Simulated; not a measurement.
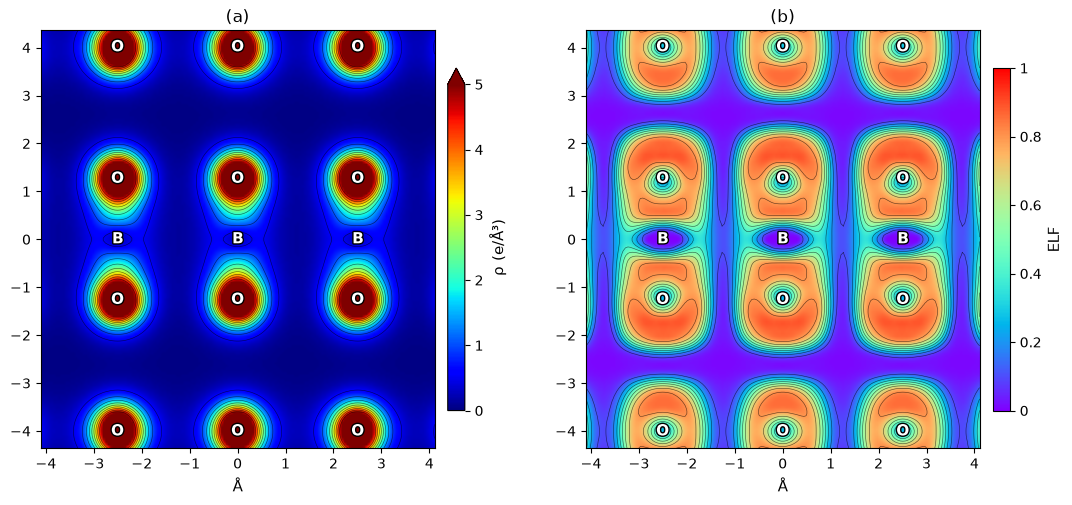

Figure. B₂O₃. (a) valence charge density (pseudo); (b) electron localisation function on the (100) plane of the conventional cell.

Space group P4/mmm; a structure generated by program, which may or may not match a known phase.

Level of theory: DFT PBE, scalar-relativistic, plane waves, PAW.

In a PAW calculation such maps are meaningful between the atoms, not at the nuclei.

```
B O
1.0
     2.50528    0.00000    0.00000
     0.00000    2.50528    0.00000
     0.00000    0.00000    8.01529
B O
2 3
Cartesian
  0.0000 0.0000 4.0076
  1.2526 1.2526 0.0000
  1.2526 1.2526 4.0076
  1.2526 1.2526 6.7521
  1.2526 1.2526 1.2632
```

> Read the bonding off the picture.

Atoms in the plane: B and O.
B–O (1.26 Å): the density is about 2.7 e/Å³ at the midpoint; the ELF peaks at about 0.85 between the atoms.
Between the atoms the lowest density in this plane is 0.03 e/Å³.
The ELF also peaks beside O, away from the bonds: lone-pair regions.

Time and hardware: the PBE cell relaxation behind this (5 atoms in its input) took 3.2 min of wall time on one thread of Arm Neoverse V1, with a peak memory of 0.41 GiB. The host was shared, and the program was a development build.
